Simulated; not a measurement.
## Run report: CmSi2, single-point calculation (part 1 of 3)

System: CmSi2 (slab, 12 atoms in the cell).
Method: DFT, PBE, plane waves, PAW, spin-polarised.

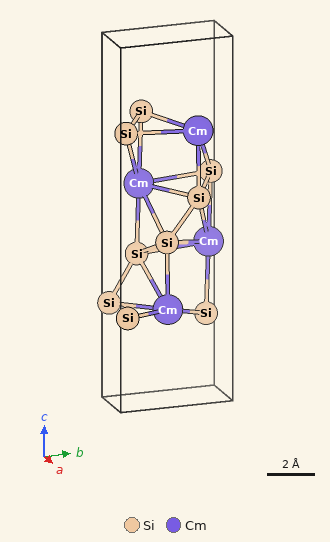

**Figure 1.** The structure (ball-and-stick view of the cell of the calculation, with the vacuum cut short, seen slightly off an axis). Near neighbours in the crystal (not all of them lie inside the picture): Si has 4 Cm at 2.96 to 3.29 Å and 2 Si at 2.37 Å; Cm has 9 Si at 2.92 to 3.29 Å; Si has 5 Cm at 2.97 to 3.39 Å and 3 Si at 2.37 to 2.43 Å; Si has 6 Cm at 2.92 to 3.18 Å and 3 Si at 2.37 to 2.43 Å; Cm has 12 Si at 3.00 to 3.39 Å.

**Input**
```yaml
crystal:
  lattice:
    - [4.0593010103, 0.0, 0.0]
    - [-2.0296505051, 5.3229986671, 0.0]
    - [0.0, 0.0, 23.7990655468]
  atoms:
    - { symbol: Si, position: [0.4288669222, 0.8570161333, 0.313347113] }
    - { symbol: Cm, position: [0.7334212659, 0.4658085508, 0.3371766837], spin: 7.07 }
    - { symbol: Si, position: [0.0296157202, 0.0582921538, 0.3382034724] }
    - { symbol: Si, position: [0.1428045741, 0.2851009471, 0.4267543457] }
    - { symbol: Cm, position: [0.438621543, 0.8770844541, 0.4447848416], spin: 7.07 }
    - { symbol: Si, position: [0.7296718373, 0.4589115989, 0.4598730051] }
    - { symbol: Si, position: [0.8607413073, 0.7219146543, 0.5401270053] }
    - { symbol: Cm, position: [0.1517915978, 0.3037418419, 0.5552151821], spin: 7.07 }
    - { symbol: Si, position: [0.4476085046, 0.8957252379, 0.5732456639] }
    - { symbol: Si, position: [0.5607974098, 0.122534129, 0.6617965096] }
    - { symbol: Cm, position: [0.8569919338, 0.7150176808, 0.6628232972], spin: 7.07 }
    - { symbol: Si, position: [0.1615461428, 0.3238101357, 0.6866528803] }
basis:
  ecutwfc: 420
kpoints:
  mp_grid: { grid: [7, 6, 1] }
hamiltonian:
  xc: pbe
scf:
  occupations: { method: cold, width: 0.001 }
  lower_state_search: "off"
output:
  forces: true
  eigenvalues: true
magnetization:
  spin_polarized: true
efield:
  axis: 3
  dipole_correction: true
  ramp_width: 0.04
```

Hardware: 4 threads of Intel Xeon (Granite Rapids), 64 GiB of memory available, shared host.

Command:
```bash
dft run input.yaml --threads 4 --pin off --max-ram 10240MiB --backend cpu --events-out ev --progress --plain --runs-dir out
```

**Output**
```
Engine: dft, x86_64-unknown-linux-gnu
Pseudopotentials: kind: paw
Pseudopotential: Si, paw, valence charge 4, recommended cutoff 420 eV (normal), Si.paw
Pseudopotential: Cm, paw, valence charge 18, recommended cutoff 420 eV (normal), Cm.paw
Functional definition: PBE
  parameter kappa = 0.804
  parameter beta = 0.06672455060314922
  exchange = pbe_x(kappa = kappa, mu = beta*pi^2/3)
  correlation = pbe_c(beta = beta)
Crystal: 12 atoms, lattice volume = 514.242 Å³
Basis set: ecut = 420 eV, 10081 PW (Γ), exchange–correlation on 60×80×320 points (8 copies of the dense FFT grid, shifted against one another)
Bands: 80, of which v1, the nominal top of the filled ones, is band 52 counted from 1 (51 counted from 0)
Symmetry: 1 space group operations
k-points: 22 of 42 (time reversal used)
Non-local potential: Si, projectors of the file, l = 0: 2, l = 1: 2, l = 2: 2
Non-local potential: Cm, projectors of the file, l = 0: 3, l = 1: 2, l = 2: 2, l = 3: 3
PAW form: soft (Blöchl's): semilocal exchange-correlation on the pseudo side does not see the compensation charge
PAW one-centre angular grid: Si, 110 points (default); XC on 64 Gauss nodes
PAW one-centre angular grid: Cm, 590 points (default); XC on 64 Gauss nodes
Initial density: superposition of atomic densities (neutral atoms: chi_scale 0, normalization atom)
Starting moments: Σ|m| = 28.28 μB on 4 of 12 sites
Initial wavefunctions: pseudopotential atomic-orbital guess
Functional: x = pbe(κ = 0.804, μ = 0.2195149727645171), c = pbe(β = 0.06672455060314922)
```

Time and hardware: the run behind this (12 atoms in its input) needed 46 s of wall time on 4 threads of Intel Xeon 6975P-C (Granite Rapids). The machine was shared, so the time is rough. The program was a development build.
